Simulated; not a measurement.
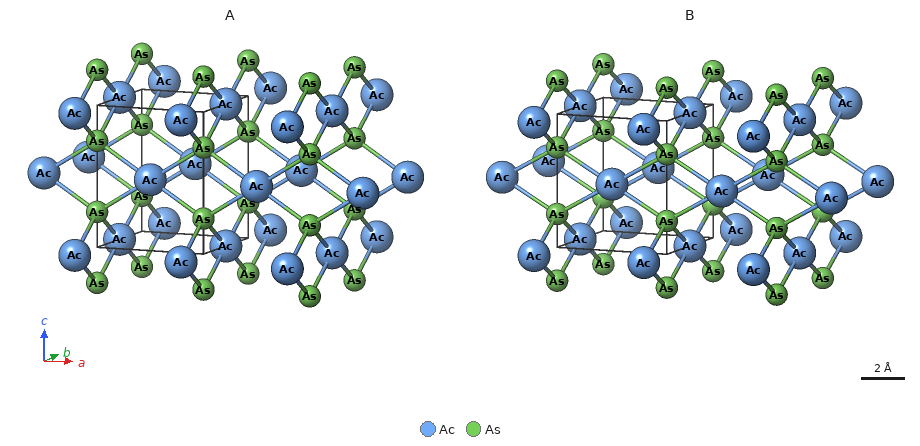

Two geometries of solid AcAs (built on the PtS type) (coarse preliminary run), drawn at one scale. One is the start of a relaxation, the other its converged end. Style: ball-and-stick. Shown: the cell of the calculation, repeated 2 × 1 × 1 with one cell outlined, slightly off an axis.

Level of theory: DFT PBEsol, scalar-relativistic, plane waves, PAW. (plane-wave cutoff 600 eV; k-point mesh 4 × 4 × 4; occupations gaussian; smearing width 0.05 eV; no spin polarisation; cell relaxed at fixed volume; force threshold 0.04 eV/Å; at most 40 steps)

Q: Which one is relaxed?

A: Structure B is the relaxed one. No atom moves by more than 0.005 Å relative to the cell. The drawn cell changes at constant volume: a = b 5.459 → 5.634 Å (+3.2 %), c 6.796 → 6.379 Å (−6.1 %). Some distances before and after: Ac–As 3.215 → 3.237 Å. Bond angles that change, for instance: As–Ac–As 63.8° → 59.0°, As–Ac–As 116.2° → 121.0°, Ac–As–Ac 116.2° → 121.0°. The space group stays P4_2/mmc (No. 131). Over 2 accepted moves (3 points after the start) the energy falls by 18.0 meV per atom. All forces vanish by symmetry, so only the cell relaxes. Pressure: −4.91 GPa at the start and −5.17 GPa at the end. At 1 point the geometry stayed and the basis and grid were re-selected for the new cell (energy shift of less than 0.05 meV per atom at most each time). Cost: 17 s on 4 threads of Intel(R) Xeon(R) Platinum 8375C CPU @ 2.90GHz (Ice Lake), with other jobs on the host, peak memory 1.2 GiB.
